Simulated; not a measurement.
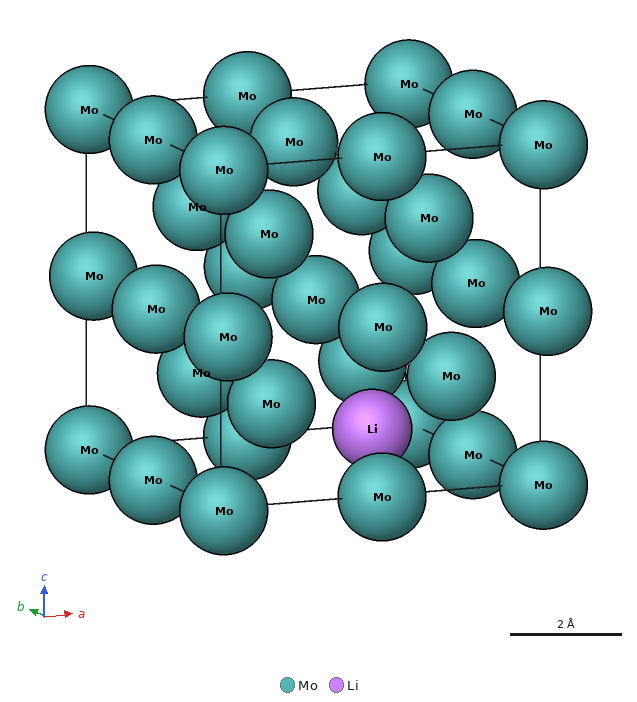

The starting structure (spheres-only view of the cell of the calculation, seen slightly off an axis). An atom can appear more than once, as a periodic image.

**Run report: LiMo16, molecular dynamics (part 1 of 3)**

The run: molecular dynamics of LiMo16 (defect cell, 17 atoms in the cell). Method and program: DFT PBE, scalar-relativistic, plane waves, PAW, no spin polarisation.

It belongs to a series of runs on one base structure; here: dynamics from the start.

## Input file
```yaml
crystal:
  lattice:
    - [6.3, 0.0, 0.0]
    - [0.0, 6.3, 0.0]
    - [0.0, 0.0, 6.3]
  atoms:
    - { symbol: Mo, position: [0.00863204, -0.0019008, -0.00795224] }
    - { symbol: Mo, position: [0.5075849, 0.00763099, -0.00651304] }
    - { symbol: Mo, position: [-0.00082514, 0.49988207, -0.00729298] }
    - { symbol: Mo, position: [0.01825451, -0.01111795, 0.50364341] }
    - { symbol: Mo, position: [0.26424629, 0.25103091, 0.24196698] }
    - { symbol: Mo, position: [0.45884444, 0.54852765, -0.05630492] }
    - { symbol: Mo, position: [0.50649758, -0.00112021, 0.49374782] }
    - { symbol: Mo, position: [0.80620143, 0.20140084, 0.29086137] }
    - { symbol: Mo, position: [0.00837915, 0.50036717, 0.49478838] }
    - { symbol: Mo, position: [0.25555997, 0.75113425, 0.2432719] }
    - { symbol: Mo, position: [0.25569201, 0.24937187, 0.74162564] }
    - { symbol: Mo, position: [0.50778133, 0.49912719, 0.48527023] }
    - { symbol: Mo, position: [0.7566677, 0.74215065, 0.24254324] }
    - { symbol: Mo, position: [0.75674613, 0.24998285, 0.75039666] }
    - { symbol: Mo, position: [0.24635491, 0.7611872, 0.73159459] }
    - { symbol: Mo, position: [0.75749441, 0.75182746, 0.74108858] }
    - { symbol: Li, position: [0.63157933, 0.37505653, 0.11825767] }
basis:
  ecutwfc: 420.0
kpoints:
  mp_grid: { grid: [2, 2, 2] }
hamiltonian:
  xc: pbe
scf:
  occupations: { method: fermi_dirac, width: 0.15 }
  lower_state_search: "off"
md:
  timestep: 1
  n_steps: 300
  ensemble: nvt_nose_hoover
  temperature: 1500.0
  initial_velocities: maxwell_boltzmann
  seed: 555399
  nose_hoover: { tau: 100.0, chain_length: 5 }
```

Command:
```bash
dft run input.yaml --threads 2 --pin off --max-ram 5120MiB --backend cpu --events-out ev --progress --plain --runs-dir out
```

## The program's output
```
Warning: md: disabling space-group detection — thermal motion breaks the input geometry's symmetry, so no spatial operation reduces the k-mesh or symmetrises the density; time reversal is kept, so that k and −k are solved as one point where they differ and the mesh holds both, and exact exchange and, on two spinor components, a DFT+U term hold to it where the run has them: on two components no moment then forms, and a state that bears one, which a typed moment (crystal.atoms[].spin; refused beside efield: under a hybrid functional) reaches, can lie lower, under hf by electronvolts; crystal.symmetry.detect: false (a key that needs symmetry detection or time reversal refuses this as the deck is read) with time_reversal: false beside it drops time reversal too
band count auto-derived: 140 (N_el = 227.0; filled up to band 114; 137 by the electrons, moments and atoms)
Engine: dft, x86_64-unknown-linux-gnu
Pseudopotentials: kind: paw
Pseudopotential: Mo, paw, valence charge 14, recommended cutoff 420 eV (normal), Mo.paw
Pseudopotential: Li, paw, valence charge 3, recommended cutoff 420 eV (normal), Li.paw
Functional definition: PBE
  parameter kappa = 0.804
  parameter beta = 0.06672455060314922
  exchange = pbe_x(kappa = kappa, mu = beta*pi^2/3)
  correlation = pbe_c(beta = beta)
Crystal: 17 atoms, lattice volume = 250.047 Å³
Basis set: ecut = 420 eV, 4945 PW (Γ), exchange–correlation on 90×90×90 points (8 copies of the dense FFT grid, shifted against one another)
Bands: 140, of which v1, the nominal top of the filled ones, is band 114 counted from 1 (113 counted from 0)
Symmetry: 1 space group operations
k-points: 8
Non-local potential: Mo, projectors of the file, l = 0: 3, l = 1: 2, l = 2: 2, l = 3: 1
Non-local potential: Li, projectors of the file, l = 0: 3, l = 1: 2, l = 2: 1
PAW form: soft (Blöchl's): semilocal exchange-correlation on the pseudo side does not see the compensation charge
PAW one-centre angular grid: Mo, 590 points (default); XC on 64 Gauss nodes
PAW one-centre angular grid: Li, 110 points (default); XC on 64 Gauss nodes
Initial density: superposition of atomic densities (neutral atoms: chi_scale 0, normalization atom), corrected by the library's trained network
Initial wavefunctions: pseudopotential atomic-orbital guess
Functional: x = pbe(κ = 0.804, μ = 0.2195149727645171), c = pbe(β = 0.06672455060314922)
SCF iter   1: F=—  HF=-79496.167028 eV  |F-HF|=—  |Δ(HF+E_count)|=         —  Δρ=8.71e-3  dr2=4.31e-1  ethr=1.77e-3  ⟨swp⟩=5.0  Hψ=3529  notcnv=0
preconditioner: auto → Kerker (q_TF=auto, 2.685 Å⁻¹)  [metal: Δε(μ)=0.281 eV  Ē_g=4.498 eV  σ=0.150 eV  W_gap=0.41  n_scr=80 (ndim 8)  ℏωp=23.1 eV  f_vac=0.000  D(μ)=9.38/eV (n_scr^D=80)]
SCF iter   2: F=—  HF=-79496.135524 eV  |F-HF|=—  |Δ(HF+E_count)|=   3.15e-2  Δρ=4.23e-3  dr2=1.01e-1  ethr=1.90e-4  ⟨swp⟩=1.0  Hψ=1288  notcnv=0
SCF iter   3: F=—  HF=-79496.125333 eV  |F-HF|=—  |Δ(HF+E_count)|=   1.02e-2  Δρ=5.39e-4  dr2=9.75e-4  ethr=4.47e-5  ⟨swp⟩=2.0  Hψ=1471  notcnv=0
SCF iter   4: F=—  HF=-79496.125222 eV  |F-HF|=—  |Δ(HF+E_count)|=   1.11e-4  Δρ=7.42e-5  dr2=2.40e-5  ethr=4.29e-7  ⟨swp⟩=2.0  Hψ=1611  notcnv=0
SCF iter   5: F=—  HF=-79496.125223 eV  |F-HF|=—  |Δ(HF+E_count)|=   1.63e-6  Δρ=1.59e-5  dr2=8.42e-7  ethr=1.06e-8  ⟨swp⟩=2.0  Hψ=1565  notcnv=0
SCF iter   6: F=—  HF=-79496.124979 eV  |F-HF|=—  |Δ(HF+E_count)|=   2.44e-4  Δρ=3.43e-6  dr2=3.48e-8  ethr=3.71e-10  ⟨swp⟩=2.0  Hψ=1541  notcnv=0
SCF iter   7: F=-79496.124979 eV  HF=-79496.124979 eV  |F-HF|=4.95e-10  |Δ(HF+E_count)|=   2.40e-9  Δρ=6.70e-7  dr2=1.09e-9  ethr=7.49e-12  ⟨swp⟩=4.0  Hψ=3011  notcnv=0
SCF 1 converged in 7 iterations: F = -79496.124979 eV  dr2 = 1.09e-9
  greatest PAW one-centre occupation: 1.001 electrons in one spin orbital (limit 2), on the Li atom at site 16 (counted from 0), in its partial waves of l = 0
md step     0: t =     0.00 fs  T =  1500.0 K  F+E_penalty+E_count = -79496.12497942 eV  E_kin = 3.102240 eV  conserved = -79493.02273945 eV  (7 SCF iters)
Initial density: handed on by an earlier stage of this run
Initial wavefunctions: those handed on with the density
iter 1 solved again at ethr=1.12e-5 eV; its pass at ethr=3.10e-3 eV (dr2=2.54e-2 eV) is discarded
SCF iter   1: F=—  HF=-79496.120827 eV  |F-HF|=—  |Δ(HF+E_count)|=         —  Δρ=1.96e-3  dr2=2.54e-2  ethr=1.12e-5  ⟨swp⟩=1.0  Hψ=4679  notcnv=0
preconditioner: auto → Kerker (q_TF=auto, 2.685 Å⁻¹)  [metal: Δε(μ)=0.256 eV  Ē_g=4.496 eV  σ=0.150 eV  W_gap=0.38  n_scr=80 (ndim 8)  ℏωp=23.1 eV  f_vac=0.000  D(μ)=9.53/eV (n_scr^D=80)]
SCF iter   2: F=—  HF=-79496.119169 eV  |F-HF|=—  |Δ(HF+E_count)|=   1.66e-3  Δρ=1.04e-3  dr2=7.43e-3  ethr=1.12e-5  ⟨swp⟩=1.1  Hψ=1121  notcnv=0
SCF iter   3: F=—  HF=-79496.118456 eV  |F-HF|=—  |Δ(HF+E_count)|=   7.13e-4  Δρ=1.39e-4  dr2=1.02e-4  ethr=3.27e-6  ⟨swp⟩=2.0  Hψ=1373  notcnv=0
SCF iter   4: F=—  HF=-79496.118450 eV  |F-HF|=—  |Δ(HF+E_count)|=   6.25e-6  Δρ=2.48e-5  dr2=3.27e-6  ethr=4.50e-8  ⟨swp⟩=2.0  Hψ=1545  notcnv=0
SCF iter   5: F=—  HF=-79496.118199 eV  |F-HF|=—  |Δ(HF+E_count)|=   2.51e-4  Δρ=6.05e-6  dr2=8.68e-8  ethr=1.44e-9  ⟨swp⟩=2.0  Hψ=1960  notcnv=0
SCF iter   6: F=-79496.118199 eV  HF=-79496.118199 eV  |F-HF|=1.80e-9  |Δ(HF+E_count)|=   1.26e-8  Δρ=1.18e-6  dr2=3.82e-9  ethr=7.49e-12  ⟨swp⟩=4.0  Hψ=3371  notcnv=0
SCF 2 converged in 6 iterations: F = -79496.118199 eV  dr2 = 3.82e-9
md step     1: t =     1.00 fs  T =  1496.7 K  F+E_penalty+E_count = -79496.11819869 eV  E_kin = 3.095491 eV  conserved = -79493.02270749 eV  (6 SCF iters)
[... from here on the SCF iterations and repeated set-up lines of each step are left out, up to the last step ...]
SCF 3 converged in 6 iterations: F = -79496.096529 eV  dr2 = 3.54e-9
md step     2: t =     2.00 fs  T =  1486.3 K  F+E_penalty+E_count = -79496.09652946 eV  E_kin = 3.073908 eV  conserved = -79493.02262395 eV  (6 SCF iters)
md step     3: t =     3.00 fs  T =  1469.3 K  F+E_penalty+E_count = -79496.06127249 eV  E_kin = 3.038777 eV  conserved = -79493.02250485 eV  (6 SCF iters)
md step     4: t =     4.00 fs  T =  1446.7 K  F+E_penalty+E_count = -79496.01429501 eV  E_kin = 2.991955 eV  conserved = -79493.02236984 eV  (6 SCF iters)
md step     5: t =     5.00 fs  T =  1419.4 K  F+E_penalty+E_count = -79495.95772563 eV  E_kin = 2.935558 eV  conserved = -79493.02223870 eV  (3 SCF iters)
md step     6: t =     6.00 fs  T =  1388.5 K  F+E_penalty+E_count = -79495.89364343 eV  E_kin = 2.871657 eV  conserved = -79493.02212914 eV  (3 SCF iters)
md step     7: t =     7.00 fs  T =  1354.8 K  F+E_penalty+E_count = -79495.82381267 eV  E_kin = 2.802016 eV  conserved = -79493.02205233 eV  (3 SCF iters)
md step     8: t =     8.00 fs  T =  1319.0 K  F+E_penalty+E_count = -79495.74950429 eV  E_kin = 2.727912 eV  conserved = -79493.02201131 eV  (3 SCF iters)
md step     9: t =     9.00 fs  T =  1281.4 K  F+E_penalty+E_count = -79495.67142872 eV  E_kin = 2.650068 eV  conserved = -79493.02200344 eV  (2 SCF iters)
md step    10: t =    10.00 fs  T =  1242.0 K  F+E_penalty+E_count = -79495.58977945 eV  E_kin = 2.568696 eV  conserved = -79493.02201952 eV  (6 SCF iters)
md step    11: t =    11.00 fs  T =  1200.9 K  F+E_penalty+E_count = -79495.50436555 eV  E_kin = 2.483626 eV  conserved = -79493.02204700 eV  (3 SCF iters)
md step    12: t =    12.00 fs  T =  1157.8 K  F+E_penalty+E_count = -79495.41479577 eV  E_kin = 2.394485 eV  conserved = -79493.02207363 eV  (3 SCF iters)
md step    13: t =    13.00 fs  T =  1112.5 K  F+E_penalty+E_count = -79495.32067432 eV  E_kin = 2.300896 eV  conserved = -79493.02208815 eV  (3 SCF iters)
md step    14: t =    14.00 fs  T =  1065.0 K  F+E_penalty+E_count = -79495.22177315 eV  E_kin = 2.202642 eV  conserved = -79493.02208250 eV  (3 SCF iters)
md step    15: t =    15.00 fs  T =  1015.3 K  F+E_penalty+E_count = -79495.11815836 eV  E_kin = 2.099796 eV  conserved = -79493.02205288 eV  (2 SCF iters)
md step    16: t =    16.00 fs  T =   963.6 K  F+E_penalty+E_count = -79495.01026072 eV  E_kin = 1.992788 eV  conserved = -79493.02199877 eV  (3 SCF iters)
md step    17: t =    17.00 fs  T =   910.2 K  F+E_penalty+E_count = -79494.89889136 eV  E_kin = 1.882426 eV  conserved = -79493.02192230 eV  (3 SCF iters)
md step    18: t =    18.00 fs  T =   855.8 K  F+E_penalty+E_count = -79494.78521080 eV  E_kin = 1.769863 eV  conserved = -79493.02182812 eV  (3 SCF iters)
md step    19: t =    19.00 fs  T =   801.0 K  F+E_penalty+E_count = -79494.67066362 eV  E_kin = 1.656530 eV  conserved = -79493.02172209 eV  (3 SCF iters)
md step    20: t =    20.00 fs  T =   746.6 K  F+E_penalty+E_count = -79494.55689100 eV  E_kin = 1.544056 eV  conserved = -79493.02161000 eV  (6 SCF iters)
md step    21: t =    21.00 fs  T =   693.5 K  F+E_penalty+E_count = -79494.44563318 eV  E_kin = 1.434166 eV  conserved = -79493.02149818 eV  (3 SCF iters)
md step    22: t =    22.00 fs  T =   642.4 K  F+E_penalty+E_count = -79494.33863117 eV  E_kin = 1.328585 eV  conserved = -79493.02139261 eV  (3 SCF iters)
md step    23: t =    23.00 fs  T =   594.2 K  F+E_penalty+E_count = -79494.23753507 eV  E_kin = 1.228950 eV  conserved = -79493.02129822 eV  (3 SCF iters)
md step    24: t =    24.00 fs  T =   549.6 K  F+E_penalty+E_count = -79494.14382422 eV  E_kin = 1.136729 eV  conserved = -79493.02121916 eV  (3 SCF iters)
md step    25: t =    25.00 fs  T =   509.2 K  F+E_penalty+E_count = -79494.05874240 eV  E_kin = 1.053155 eV  conserved = -79493.02115846 eV  (2 SCF iters)
md step    26: t =    26.00 fs  T =   473.5 K  F+E_penalty+E_count = -79493.98324974 eV  E_kin = 0.979184 eV  conserved = -79493.02111779 eV  (3 SCF iters)
md step    27: t =    27.00 fs  T =   442.6 K  F+E_penalty+E_count = -79493.91799188 eV  E_kin = 0.915460 eV  conserved = -79493.02109782 eV  (2 SCF iters)
md step    28: t =    28.00 fs  T =   416.9 K  F+E_penalty+E_count = -79493.86328648 eV  E_kin = 0.862303 eV  conserved = -79493.02109839 eV  (3 SCF iters)
md step    29: t =    29.00 fs  T =   396.3 K  F+E_penalty+E_count = -79493.81912581 eV  E_kin = 0.819715 eV  conserved = -79493.02111825 eV  (2 SCF iters)
md step    30: t =    30.00 fs  T =   380.7 K  F+E_penalty+E_count = -79493.78519445 eV  E_kin = 0.787390 eV  conserved = -79493.02115534 eV  (6 SCF iters)
md step    31: t =    31.00 fs  T =   369.8 K  F+E_penalty+E_count = -79493.76090052 eV  E_kin = 0.764752 eV  conserved = -79493.02120675 eV  (2 SCF iters)
md step    32: t =    32.00 fs  T =   363.1 K  F+E_penalty+E_count = -79493.74541862 eV  E_kin = 0.750995 eV  conserved = -79493.02126947 eV  (3 SCF iters)
md step    33: t =    33.00 fs  T =   360.3 K  F+E_penalty+E_count = -79493.73774223 eV  E_kin = 0.745131 eV  conserved = -79493.02133979 eV  (3 SCF iters)
md step    34: t =    34.00 fs  T =   360.7 K  F+E_penalty+E_count = -79493.73674432 eV  E_kin = 0.746055 eV  conserved = -79493.02141328 eV  (2 SCF iters)
md step    35: t =    35.00 fs  T =   363.9 K  F+E_penalty+E_count = -79493.74124264 eV  E_kin = 0.752606 eV  conserved = -79493.02148586 eV  (3 SCF iters)
md step    36: t =    36.00 fs  T =   369.2 K  F+E_penalty+E_count = -79493.75006759 eV  E_kin = 0.763635 eV  conserved = -79493.02155369 eV  (2 SCF iters)
md step    37: t =    37.00 fs  T =   376.2 K  F+E_penalty+E_count = -79493.76212950 eV  E_kin = 0.778072 eV  conserved = -79493.02161244 eV  (3 SCF iters)
md step    38: t =    38.00 fs  T =   384.4 K  F+E_penalty+E_count = -79493.77648156 eV  E_kin = 0.794986 eV  conserved = -79493.02165872 eV  (2 SCF iters)
md step    39: t =    39.00 fs  T =   393.4 K  F+E_penalty+E_count = -79493.79237502 eV  E_kin = 0.813643 eV  conserved = -79493.02169000 eV  (3 SCF iters)
md step    40: t =    40.00 fs  T =   403.0 K  F+E_penalty+E_count = -79493.80930220 eV  E_kin = 0.833548 eV  conserved = -79493.02170407 eV  (6 SCF iters)
md step    41: t =    41.00 fs  T =   413.2 K  F+E_penalty+E_count = -79493.82702319 eV  E_kin = 0.854471 eV  conserved = -79493.02170070 eV  (3 SCF iters)
md step    42: t =    42.00 fs  T =   423.8 K  F+E_penalty+E_count = -79493.84557215 eV  E_kin = 0.876455 eV  conserved = -79493.02168084 eV  (3 SCF iters)
md step    43: t =    43.00 fs  T =   435.1 K  F+E_penalty+E_count = -79493.86523975 eV  E_kin = 0.899798 eV  conserved = -79493.02164708 eV  (3 SCF iters)
md step    44: t =    44.00 fs  T =   447.3 K  F+E_penalty+E_count = -79493.88653031 eV  E_kin = 0.925012 eV  conserved = -79493.02160407 eV  (3 SCF iters)
md step    45: t =    45.00 fs  T =   460.7 K  F+E_penalty+E_count = -79493.91009380 eV  E_kin = 0.952757 eV  conserved = -79493.02155745 eV  (3 SCF iters)
md step    46: t =    46.00 fs  T =   475.7 K  F+E_penalty+E_count = -79493.93663661 eV  E_kin = 0.983753 eV  conserved = -79493.02151363 eV  (2 SCF iters)
md step    47: t =    47.00 fs  T =   492.6 K  F+E_penalty+E_count = -79493.96681842 eV  E_kin = 1.018675 eV  conserved = -79493.02147934 eV  (3 SCF iters)
md step    48: t =    48.00 fs  T =   511.6 K  F+E_penalty+E_count = -79494.00114599 eV  E_kin = 1.058052 eV  conserved = -79493.02146084 eV  (2 SCF iters)
md step    49: t =    49.00 fs  T =   532.9 K  F+E_penalty+E_count = -79494.03987742 eV  E_kin = 1.102168 eV  conserved = -79493.02146258 eV  (3 SCF iters)
md step    50: t =    50.00 fs  T =   556.5 K  F+E_penalty+E_count = -79494.08295067 eV  E_kin = 1.150990 eV  conserved = -79493.02148671 eV  (6 SCF iters)
md step    51: t =    51.00 fs  T =   582.2 K  F+E_penalty+E_count = -79494.12994831 eV  E_kin = 1.204133 eV  conserved = -79493.02153286 eV  (3 SCF iters)
md step    52: t =    52.00 fs  T =   609.7 K  F+E_penalty+E_count = -79494.18010562 eV  E_kin = 1.260866 eV  conserved = -79493.02159744 eV  (3 SCF iters)
md step    53: t =    53.00 fs  T =   638.3 K  F+E_penalty+E_count = -79494.23236319 eV  E_kin = 1.320159 eV  conserved = -79493.02167457 eV  (2 SCF iters)
md step    54: t =    54.00 fs  T =   667.6 K  F+E_penalty+E_count = -79494.28545812 eV  E_kin = 1.380777 eV  conserved = -79493.02175694 eV  (3 SCF iters)
md step    55: t =    55.00 fs  T =   696.9 K  F+E_penalty+E_count = -79494.33804249 eV  E_kin = 1.441389 eV  conserved = -79493.02183614 eV  (3 SCF iters)
md step    56: t =    56.00 fs  T =   725.6 K  F+E_penalty+E_count = -79494.38881362 eV  E_kin = 1.500704 eV  conserved = -79493.02190398 eV  (3 SCF iters)
md step    57: t =    57.00 fs  T =   753.1 K  F+E_penalty+E_count = -79494.43663990 eV  E_kin = 1.557589 eV  conserved = -79493.02195383 eV  (3 SCF iters)
md step    58: t =    58.00 fs  T =   779.0 K  F+E_penalty+E_count = -79494.48066715 eV  E_kin = 1.611181 eV  conserved = -79493.02198128 eV  (3 SCF iters)
```

Timing: the PBE dynamics run behind this (17 atoms in its input) needed 8.3 min on 2 threads of AMD EPYC 9R45 (Zen 5), with a peak memory of 1.1 GiB. The host was shared with other jobs. The program was a development build.
